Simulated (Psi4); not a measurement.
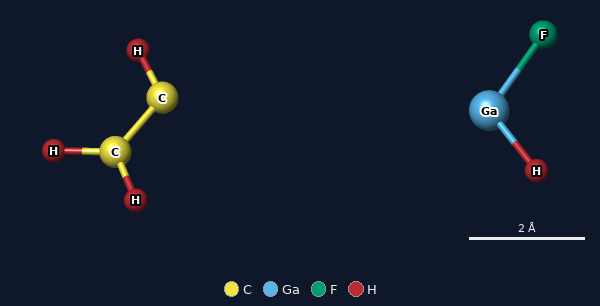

Fig. 1: The structure (ball-and-stick view, seen at a tilt). Sticks mark near contacts. Bond lengths as drawn: C–C 1.33 Å, C–H 1.09 Å, F–Ga 1.76 Å and Ga–H 1.56 Å.

**Run report: C2H4FGa, single-point calculation (part 1 of 2)**

C2H4FGa, computed with r2SCAN/def2-SVP, UKS, dispersion D4 (Psi4 1.11).

The input (c2h4fga.dat)
```
memory 1600 mb

molecule system {
  0 1
  C     -1.115302     5.034825    -0.053901
  C      0.064398     4.428925    -0.179801
  Ga     0.481700    -1.360200    -0.007600
  F      2.110500    -2.006100    -0.199600
  H     -2.040302     4.479925     0.085299
  H     -1.219302     6.117225    -0.083201
  H      0.954098     5.039025    -0.317101
  H     -0.626900    -2.436700     0.182000
  symmetry c1
}

set reference uks
set guess_mix true

set reference uhf
set stability_analysis follow
set max_attempts 5
energy("scf/def2-SVP")
set reference uks
set stability_analysis none
set guess read
set guess_mix false

energy("r2scan-d4/def2-SVP")
```

Command:
```bash
psi4 -i c2h4fga.dat -o c2h4fga.out -n 1
```

Log
```
Psi4 1.11 release

   => Loading Basis Set <=

    Name: DEF2-SVP
    Role: ORBITAL
    Keyword: BASIS

         ---------------------------------------------------------
                                   SCF
                              UHF Reference
                        1 Threads,   1525 MiB Core
         ---------------------------------------------------------

  ==> Geometry <==

    Molecular point group: c1
    Full point group: C1

    Geometry (in Angstrom), charge = 0, multiplicity = 1:

       Center              X                  Y                   Z               Mass
    ------------   -----------------  -----------------  -----------------  -----------------
         C           -1.613178250705     5.077923515914     0.008660908206    12.000000000000
         C           -0.433478250705     4.472023515914    -0.117239091794    12.000000000000
         GA          -0.016176250705    -1.317101484086     0.054961908206    68.925573500000
         F            1.612623749295    -1.963001484086    -0.137038091794    18.998403162730
         H           -2.538178250705     4.523023515914     0.147860908206     1.007825032230
         H           -1.717178250705     6.160323515914    -0.020639091794     1.007825032230
         H            0.456221749295     5.082123515914    -0.254539091794     1.007825032230
         H           -1.124776250705    -2.393601484086     0.244561908206     1.007825032230

  Running in c1 symmetry.

  Rotational constants: A =      0.37239  B =      0.01911  C =      0.01817 [cm^-1]
  Rotational constants: A =  11164.07427  B =    572.78104  C =    544.82872 [MHz]
  Nuclear repulsion =  174.239015907876421

  Charge       = 0
  Multiplicity = 1
  Electrons    = 56
  Nalpha       = 28
  Nbeta        = 28

  ==> Algorithm <==

  SCF Algorithm Type is DF.
  DIIS enabled.
  MOM disabled.
  Fractional occupation disabled.
  Guess Type is SAD.
  Energy threshold   = 1.00e-06
  Density threshold  = 1.00e-06
  Integral threshold = 1.00e-12

  ==> Primary Basis <==

  Basis Set: DEF2-SVP
    Blend: DEF2-SVP
    Number of shells: 42
    Number of basis functions: 94
    Number of Cartesian functions: 100
    Spherical Harmonics?: true
    Max angular momentum: 2

   => Loading Basis Set <=

    Name: (DEF2-SVP AUX)
    Role: JKFIT
    Keyword: DF_BASIS_SCF

  ==> Integral Setup <==

  DFHelper Memory: AOs need 0.031 GiB; user supplied 1.118 GiB.
  SCF_SUBTYPE=INCORE selected. In-core MEM_DF algorithm will be used.
  Using in-core AOs.

  ==> MemDFJK: Density-Fitted J/K Matrices <==

    J tasked:                   Yes
    K tasked:                   Yes
    wK tasked:                   No
    Memory [MiB]:              1144
    Algorithm:                 Core
    Schwarz Cutoff:           1E-12
    Mask sparsity (%):      28.3386
    Fitting Condition:        1E-10

   => Auxiliary Basis Set <=

  Basis Set: (DEF2-SVP AUX)
    Blend: DEF2-UNIVERSAL-JKFIT
    Number of shells: 159
    Number of basis functions: 565
    Number of Cartesian functions: 722
    Spherical Harmonics?: true
    Max angular momentum: 5

  Minimum eigenvalue in the overlap matrix is 4.1793258526E-03.
  Reciprocal condition number of the overlap matrix is 8.8248588003E-04.
    Using symmetric orthogonalization.

  ==> Pre-Iterations <==

  SCF Guess: Superposition of Atomic Densities via on-the-fly atomic UHF (no occupation information).

   -------------------------
    Irrep   Nso     Nmo
   -------------------------
     A         94      94
   -------------------------
    Total      94      94
   -------------------------

  ==> Iterations <==

                           Total Energy        Delta E     RMS |[F,P]|

   @DF-UHF iter SAD: -2094.74425544035375   -2.09474e+03   0.00000e+00
  Mixing beta HOMO/LUMO orbitals (28,29)
   @DF-UHF iter   1: -2098.52506511813544   -3.78081e+00   2.35646e-02 DIIS/ADIIS
   @DF-UHF iter   2: -2091.19320876496977    7.33186e+00   4.98591e-02 DIIS/ADIIS
   @DF-UHF iter   3: -2052.05617996646242    3.91370e+01   5.18083e-02 DIIS/ADIIS
   @DF-UHF iter   4: -2095.93215429956490   -4.38760e+01   2.12360e-02 DIIS/ADIIS
   @DF-UHF iter   5: -2084.07611238246864    1.18560e+01   2.33191e-02 DIIS/ADIIS
   @DF-UHF iter   6: -2099.95046702399577   -1.58744e+01   3.19115e-03 DIIS/ADIIS
   @DF-UHF iter   7: -2100.00228856196782   -5.18215e-02   1.65257e-03 DIIS/ADIIS
   @DF-UHF iter   8: -2100.04714229151750   -4.48537e-02   1.09165e-03 DIIS/ADIIS
   @DF-UHF iter   9: -2100.04176392992031    5.37836e-03   2.92961e-03 DIIS/ADIIS
   @DF-UHF iter  10: -2100.06466987308204   -2.29059e-02   2.28227e-03 DIIS/ADIIS
   @DF-UHF iter  11: -2100.07573707466099   -1.10672e-02   2.07712e-03 DIIS/ADIIS
   @DF-UHF iter  12: -2100.07581238410421   -7.53094e-05   2.06931e-03 DIIS/ADIIS
   @DF-UHF iter  13: -2100.09762744920727   -2.18151e-02   7.59198e-04 DIIS/ADIIS
   @DF-UHF iter  14: -2100.10131290036952   -3.68545e-03   6.75843e-05 DIIS
   @DF-UHF iter  15: -2100.10132222501443   -9.32464e-06   8.64221e-05 DIIS
   @DF-UHF iter  16: -2100.10136876434444   -4.65393e-05   2.59959e-05 DIIS
   @DF-UHF iter  17: -2100.10137324615744   -4.48181e-06   3.80320e-06 DIIS
   @DF-UHF iter  18: -2100.10137330576936   -5.96119e-08   1.06913e-06 DIIS
   @DF-UHF iter  19: -2100.10137332332306   -1.75537e-08   5.17802e-07 DIIS
  Energy and wave function converged.

    Negative totally symmetric eigenvalue detected: -0.322486
    Wavefunction unstable!
    Lowest UHF->UHF stability eigenvalues:
       A -0.322486

    Rotating orbitals by 0.5 * pi / 2 radians along unstable eigenvector.
    Running SCF again with the rotated orbitals.
   @DF-UHF iter  20: -2100.17445348435649   -2.10017e+03   2.22110e-03 DIIS/ADIIS
   @DF-UHF iter  21: -2100.26334482005495   -8.88913e-02   5.89577e-04 DIIS/ADIIS
   @DF-UHF iter  22: -2100.26999875302272   -6.65393e-03   2.75032e-04 DIIS/ADIIS
   @DF-UHF iter  23: -2100.27074933774065   -7.50585e-04   1.67624e-04 DIIS/ADIIS
   @DF-UHF iter  24: -2100.27141437659566   -6.65039e-04   1.43018e-04 DIIS/ADIIS
   @DF-UHF iter  25: -2100.27244344406745   -1.02907e-03   1.26109e-04 DIIS/ADIIS
   @DF-UHF iter  26: -2100.27407041991455   -1.62698e-03   7.65976e-05 DIIS
   @DF-UHF iter  27: -2100.27448437607927   -4.13956e-04   2.76577e-05 DIIS
   @DF-UHF iter  28: -2100.27448000790855    4.36817e-06   1.79949e-05 DIIS
   @DF-UHF iter  29: -2100.27449828778754   -1.82799e-05   5.98665e-06 DIIS
   @DF-UHF iter  30: -2100.27449901675936   -7.28972e-07   1.78180e-06 DIIS
   @DF-UHF iter  31: -2100.27449907878417   -6.20248e-08   5.30243e-07 DIIS
    Wavefunction stable under totally symmetric rotations.
    Lowest totally symmetric eigenvalue: 0.101892
    Lowest UHF->UHF stability eigenvalues:
       A 0.101892

    Stability analysis over.

  ==> Post-Iterations <==

   @Spin Contamination Metric:   1.275011850E+00
   @S^2 Expected:                0.000000000E+00
   @S^2 Observed:                1.275011850E+00
   @S   Expected:                0.000000000E+00
   @S   Observed:                0.000000000E+00

    Orbital Energies [Eh]
    ---------------------

    Alpha Occupied:

       1A   -378.809847     2A    -48.178834     3A    -42.519411
       4A    -42.518051     5A    -42.516359     6A    -26.216960
       7A    -11.248647     8A    -11.231322     9A     -6.424060
      10A     -4.520149    11A     -4.517040    12A     -4.512662
      13A     -1.480712    14A     -1.229583    15A     -1.228475
      16A     -1.225589    17A     -1.223725    18A     -1.217446
      19A     -1.009088    20A     -0.735763    21A     -0.653389
      22A     -0.612853    23A     -0.595345    24A     -0.581928
      25A     -0.552218    26A     -0.530947    27A     -0.400891
      28A     -0.333729

    Alpha Virtual:

      29A      0.032243    30A      0.104595    31A      0.128610
      32A      0.177829    33A      0.192317    34A      0.206499
      35A      0.216874    36A      0.232783    37A      0.283420
      38A      0.381540    39A      0.407651    40A      0.472005
      41A      0.478008    42A      0.498271    43A      0.513860
      44A      0.558524    45A      0.568623    46A      0.597409
      47A      0.623654    48A      0.686474    49A      0.691323
      50A      0.708996    51A      0.771821    52A      0.829689
      53A      0.869344    54A      0.898428    55A      0.930040
      56A      0.995063    57A      1.026612    58A      1.098651
      59A      1.430352    60A      1.513358    61A      1.582439
      62A      1.603066    63A      1.619551    64A      1.707404
      65A      1.731787    66A      1.799452    67A      1.873153
      68A      1.897277    69A      1.953771    70A      2.030523
      71A      2.055035    72A      2.059171    73A      2.117189
      74A      2.117790    75A      2.319800    76A      2.340579
      77A      2.344738    78A      2.363236    79A      2.363537
      80A      2.365413    81A      2.602939    82A      2.621325
      83A      2.670835    84A      2.737406    85A      2.789015
      86A      3.074267    87A      3.136843    88A      3.321011
      89A      3.523919    90A      3.527141    91A      3.552090
      92A      3.554328    93A      3.565759    94A      3.917300

    Beta Occupied:

       1A   -378.807733     2A    -48.177353     3A    -42.519470
       4A    -42.516359     5A    -42.515729     6A    -26.213805
       7A    -11.272446     8A    -11.233793     9A     -6.418687
      10A     -4.518078    11A     -4.513058    12A     -4.509865
      13A     -1.472172    14A     -1.227024    15A     -1.226347
      16A     -1.224207    17A     -1.220944    18A     -1.215395
      19A     -1.038360    20A     -0.779055    21A     -0.639740
      22A     -0.630711    23A     -0.582578    24A     -0.580940
      25A     -0.578201    26A     -0.480341    27A     -0.440536
      28A     -0.417046

    Beta Virtual:

      29A      0.022376    30A      0.059700    31A      0.147729
      32A      0.165952    33A      0.197474    34A      0.202980
      35A      0.228316    36A      0.249142    37A      0.276737
      38A      0.425904    39A      0.433362    40A      0.477240
      41A      0.492927    42A      0.512359    43A      0.551402
      44A      0.552317    45A      0.573544    46A      0.588828
      47A      0.630563    48A      0.644947    49A      0.679638
      50A      0.701893    51A      0.733281    52A      0.817315
      53A      0.864007    54A      0.883701    55A      0.925788
      56A      0.991821    57A      1.030340    58A      1.071725
      59A      1.443271    60A      1.502992    61A      1.588872
      62A      1.612567    63A      1.621096    64A      1.652646
      65A      1.687433    66A      1.827308    67A      1.886442
      68A      1.898488    69A      1.949131    70A      2.034073
      71A      2.047820    72A      2.068165    73A      2.088541
      74A      2.094638    75A      2.298403    76A      2.344133
      77A      2.348260    78A      2.358039    79A      2.370983
      80A      2.379238    81A      2.571631    82A      2.619230
      83A      2.646918    84A      2.753115    85A      2.776539
      86A      3.066009    87A      3.124058    88A      3.311976
      89A      3.526159    90A      3.529141    91A      3.536674
      92A      3.557978    93A      3.572369    94A      3.923046

    Final Occupation by Irrep:
              A
    DOCC [    28 ]
    SOCC [     0 ]
    NA   [    28 ]
    NB   [    28 ]

  @DF-UHF Final Energy: -2100.27449907878417

   => Energetics <=

    Nuclear Repulsion Energy =            174.2390159078764214
    One-Electron Energy =               -3275.2319886781888272
    Two-Electron Energy =                1000.7184736915282883
    Total Energy =                      -2100.2744990787841743

  UHF NO Occupations:
  HONO-2 :   26  A 1.9958782
  HONO-1 :   27  A 1.8635296
  HONO-0 :   28  A 1.0155393
  LUNO+0 :   29  A 0.9844607
  LUNO+1 :   30  A 0.1364704
  LUNO+2 :   31  A 0.0041218
  LUNO+3 :   32  A 0.0023695

Computation Completed

Properties will be evaluated at   0.000000,   0.000000,   0.000000 [a0]

Properties computed using the SCF density matrix

 Multipole Moments:

 ------------------------------------------------------------------------------------
     Multipole            Electronic (a.u.)      Nuclear  (a.u.)        Total (a.u.)
 ------------------------------------------------------------------------------------

 L = 1.  Multiply by 2.5417464519 to convert [e a0] to [Debye]
 Dipole X            :          5.1110434           -6.0314389           -0.9203955
 Dipole Y            :        -22.2312845           23.0062664            0.7749819
 Dipole Z            :          0.2124488           -0.1204665            0.0919822
 Magnitude           :                                                    1.2067252

 ------------------------------------------------------------------------------------

	total time  =         10 seconds =       0.17 minutes

   => Loading Basis Set <=

    Name: DEF2-SVP
    Role: ORBITAL
    Keyword: BASIS

   => R2SCAN-D4(BJ,EEQ)ATM: Empirical Dispersion <=
```

The Psi4 run behind this (8 atoms in its input) needed 45 s on one thread of AMD EPYC 7R43 (Zen 3). The host was shared with other jobs.
